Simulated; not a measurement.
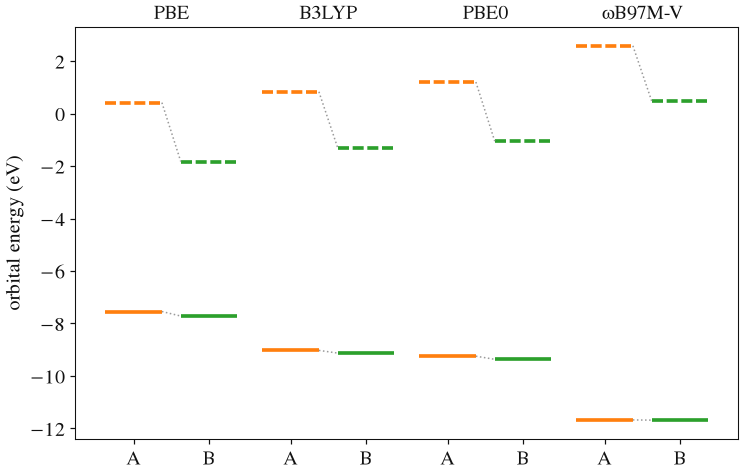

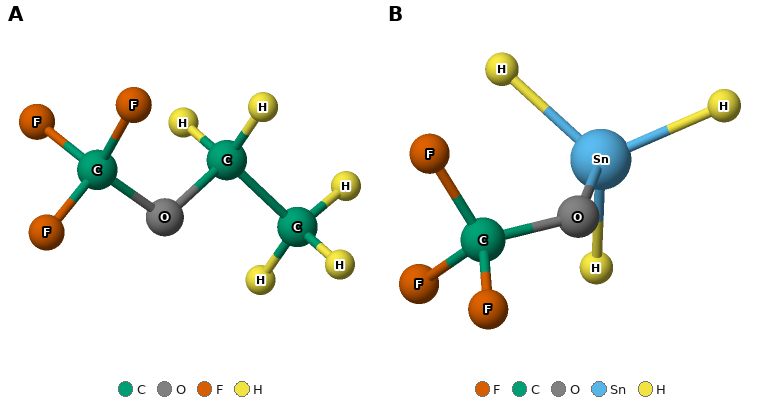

One change: A, C₃H₅F₃O (SMILES CCOC(F)(F)F), becomes B, CH₃F₃OSn (SMILES FC(F)(F)[O][SnH3]). C₂H₅ on O is replaced by SnH₃. HOMO (solid) and LUMO (dashed) computed in def2-TZVPP at PBE0-D4/def2-TZVP geometries, both minima by their frequencies, gas phase. Empty levels above zero depend strongly on the basis.

### What does the change do to HOMO and LUMO?

PBE: the HOMO falls by 0.17 eV, the LUMO falls by 2.24 eV, and the separation goes from 7.96 to 5.89 eV. B3LYP: the HOMO falls by 0.10 eV, the LUMO falls by 2.14 eV, and the separation goes from 9.86 to 7.82 eV. PBE0: the HOMO falls by 0.12 eV, the LUMO falls by 2.25 eV, and the separation goes from 10.45 to 8.31 eV. ωB97M-V: the HOMO hardly moves, the LUMO falls by 2.11 eV, and the separation goes from 14.26 to 12.16 eV.

### Do the functionals agree on the effect?

They agree on the direction for both levels; the HOMO shift lies between −0.17 and −0.01 eV and the LUMO shift between −2.25 and −2.11 eV, while the separations themselves differ by up to 6.3 eV between functionals.

Note: core potentials past krypton; spin-orbit coupling is left out, and with Sn it can shift these values; one conformer of each flexible molecule.
